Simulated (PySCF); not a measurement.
**What a change does: single-point calculation on CHLrN**

System: CHLrN, charge +3.
Method of run 1: RKS PBE0, Lr Stuttgart RSC 1997 with ECP60, N def2-SVP, C def2-SVP, H def2-SVP; non-relativistic Hamiltonian with a scalar-relativistic core potential; density fitting (PySCF 2.14.0).

Text and figures count atoms from 1; the logs count them from 0 in places.

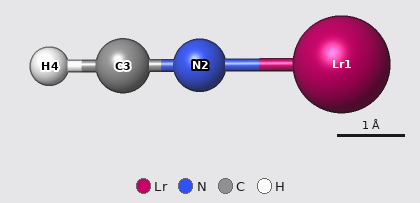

Figure 1. The input geometry (ball-and-stick view, seen on its broad side; atoms are numbered from 1 in the order of the input). Sticks mark near contacts.

## Input file, run 1
```python
mol = gto.M(atom='''
Lr     0.00000     0.00000    -0.06077
N     -0.00000     0.00000     2.09211
C     -0.00000     0.00000     3.25715
H      0.00000     0.00000     4.37531''',
    basis={'Lr': 'Stuttgart RSC 1997', 'N': 'def2-SVP', 'C': 'def2-SVP', 'H': 'def2-SVP'},
    ecp={'Lr': 'Stuttgart RSC 1997'},
    charge=3, spin=0)
mf = dft.RKS(mol, xc='PBE0')
mf.grids.atom_grid = (75, 302)  # f atoms: at least (60, 302), unpruned
mf = mf.density_fit()  # Lr AutoAux, N def2-universal-JKFIT, C def2-universal-JKFIT, H def2-universal-JKFIT
mf.conv_tol = 1e-09; mf.max_cycle = 55
mf.kernel(dm0)
```

The script is an equivalent of the set-up of the self-consistent field. The run itself was carried out by a driver, which started from the orbitals of the step before it where there was one and computed the further properties.

Command:
```bash
OMP_NUM_THREADS=2 python <driver script>
```

Hardware: 2 threads of Intel Xeon @ 2.50GHz (Skylake/Cascade Lake), 16 GiB of memory available, shared host.

## Output (run 1)
```
init E= -1100.46333300563
  HOMO = -1.01181040774972  LUMO = -0.762199847736216  gap/eV = 6.79225
cycle= 1 E= -1100.46333295872  delta_E= 4.69e-08  |g|= 0.00156  |ddm|= 0.00374
  HOMO = -1.01180351340655  LUMO = -0.762212057417294  gap/eV = 6.79173
cycle= 2 E= -1100.46333217983  delta_E= 7.79e-07  |g|= 0.00503  |ddm|= 0.00219
  HOMO = -1.01181184588871  LUMO = -0.762195860035039  gap/eV = 6.79240
cycle= 3 E= -1100.46333303836  delta_E= -8.59e-07  |g|= 0.000193  |ddm|= 0.00168
  HOMO = -1.01181401702653  LUMO = -0.762202472362052  gap/eV = 6.79228
cycle= 4 E= -1100.46333304002  delta_E= -1.66e-09  |g|= 8.39e-05  |ddm|= 0.000128
  HOMO = -1.01181050954212  LUMO = -0.762200559732111  gap/eV = 6.79223
cycle= 5 E= -1100.46333304151  delta_E= -1.49e-09  |g|= 1.18e-05  |ddm|= 5.74e-05
  HOMO = -1.01181212528647  LUMO = -0.762200035516241  gap/eV = 6.79229
cycle= 6 E= -1100.46333304152  delta_E= -1.27e-11  |g|= 5.25e-06  |ddm|= 1.08e-05
  HOMO = -1.01181061515582  LUMO = -0.762200594458562  gap/eV = 6.79223
Extra cycle  E= -1100.46333304151  delta_E= 9.55e-12  |g|= 1.66e-05  |ddm|= 9.3e-06
converged SCF energy = -1100.46333304151
```

The input of run 2 differs as follows (lines with − go, lines with + come):
```diff
-    basis={'Lr': 'Stuttgart RSC 1997', 'N': 'def2-SVP', 'C': 'def2-SVP', 'H': 'def2-SVP'},
+    basis={'Lr': 'Stuttgart RSC 1997', 'N': 'def2-TZVP', 'C': 'def2-TZVP', 'H': 'def2-TZVP'},
-mf.conv_tol = 1e-09; mf.max_cycle = 55
+mf.conv_tol = 1e-08; mf.max_cycle = 55
```

What does this change do to the results?

The total energy of run 2 is 64.4 kcal/mol lower, which measures the change of settings and not a stability. The largest force goes from 0.001 to 0.949 eV/Å. The HOMO goes from −27.53 to −27.43 eV. The SCF takes 17 iterations against 6. The basis functions go from 120 to 155.

## Output (run 2)
```
init E= -1092.14789442335
  HOMO = -1.19449831014178  LUMO = -1.18766364055905  gap/eV = 0.18598
cycle= 1 E= -1085.03700906662  delta_E= 7.11  |g|= 8.48  |ddm|= 4.18
  HOMO = -2.46680098512231  LUMO = -2.14321345747678  gap/eV = 8.80527
cycle= 2 E= -1019.93476475714  delta_E= 65.1  |g|= 34.9  |ddm|= 17.6
  HOMO = -1.51665749331575  LUMO = -1.36256608481225  gap/eV = 4.19304
cycle= 3 E= -1059.3530764932  delta_E= -39.4  |g|= 15.6  |ddm|= 14.6
  HOMO = -0.956197339589255  LUMO = -0.688278657856949  gap/eV = 7.29044
cycle= 4 E= -1099.34084543339  delta_E=  -40  |g|=  5.6  |ddm|= 7.08
cycle= 5 E= -1072.77523320327  delta_E= 26.6  |g|= 8.78  |ddm|=  6.1
  HOMO = -0.94633849308449  LUMO = -0.943741126123475  gap/eV = 0.07068
cycle= 6 E= -1086.64567687356  delta_E= -13.9  |g|= 6.11  |ddm|= 9.33
  HOMO = -0.875916302848199  LUMO = -0.872071697659039  gap/eV = 0.10462
cycle= 7 E= -1097.60281280568  delta_E=  -11  |g|= 4.04  |ddm|=   10
  HOMO = -0.913867369202814  LUMO = -0.856786491311757  gap/eV = 1.55325
cycle= 8 E= -1099.62498603064  delta_E= -2.02  |g|= 2.53  |ddm|= 1.21
  HOMO = -0.935548509833352  LUMO = -0.794130401958103  gap/eV = 3.84818
cycle= 9 E= -1100.3777878442  delta_E= -0.753  |g|= 0.988  |ddm|= 1.15
  HOMO = -0.974060709955051  LUMO = -0.822420715079584  gap/eV = 4.12633
cycle= 10 E= -1100.42240461177  delta_E= -0.0446  |g|= 0.815  |ddm|= 0.62
  HOMO = -1.02292971043192  LUMO = -0.766443580605859  gap/eV = 6.97934
cycle= 11 E= -1100.56404471406  delta_E= -0.142  |g|= 0.153  |ddm|= 0.664
  HOMO = -1.00470526058869  LUMO = -0.762734160004083  gap/eV = 6.58437
cycle= 12 E= -1100.56571249948  delta_E= -0.00167  |g|= 0.0422  |ddm|= 0.0934
  HOMO = -1.00839416686174  LUMO = -0.762227216085922  gap/eV = 6.69854
cycle= 13 E= -1100.56601314291  delta_E= -0.000301  |g|= 0.00653  |ddm|= 0.035
  HOMO = -1.00799190426157  LUMO = -0.762325678292409  gap/eV = 6.68492
cycle= 14 E= -1100.5660164776  delta_E= -3.33e-06  |g|= 0.0023  |ddm|= 0.00466
  HOMO = -1.00796962776082  LUMO = -0.762314811542044  gap/eV = 6.68461
cycle= 15 E= -1100.56601699774  delta_E= -5.2e-07  |g|= 0.000494  |ddm|= 0.00167
  HOMO = -1.00801655748421  LUMO = -0.762311091438825  gap/eV = 6.68599
cycle= 16 E= -1100.56601702992  delta_E= -3.22e-08  |g|= 6.32e-05  |ddm|= 0.000545
  HOMO = -1.00802444493334  LUMO = -0.762300892919708  gap/eV = 6.68648
cycle= 17 E= -1100.56601703093  delta_E= -1.01e-09  |g|= 1.85e-05  |ddm|= 0.00011
  HOMO = -1.00802752890364  LUMO = -0.762300945963339  gap/eV = 6.68656
Extra cycle  E= -1100.56601703082  delta_E= 1.12e-10  |g|= 5.17e-05  |ddm|= 3.04e-05
converged SCF energy = -1100.56601703082
```

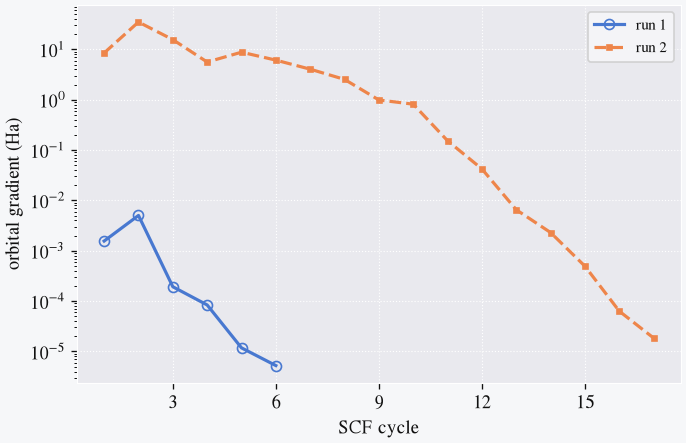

Figure 2. Convergence of the two runs: orbital gradient against the SCF cycle. Run 1 takes 6 cycles in all, and run 2 takes 17.

## The two runs side by side

| quantity | run 1 | run 2 |
| --- | --- | --- |
| outcome | converged | converged |
| total energy (hartree) | −1100.463333 | −1100.566017 |
| HOMO (eV) | −27.53 | −27.43 |
| LUMO (eV) | −20.74 | −20.74 |
| largest force (eV/Å) | 0.001 | 0.949 |
| SCF iterations | 6 | 17 |
| basis functions | 120 | 155 |
| wall time (shared host) | 25 s | 31 s |
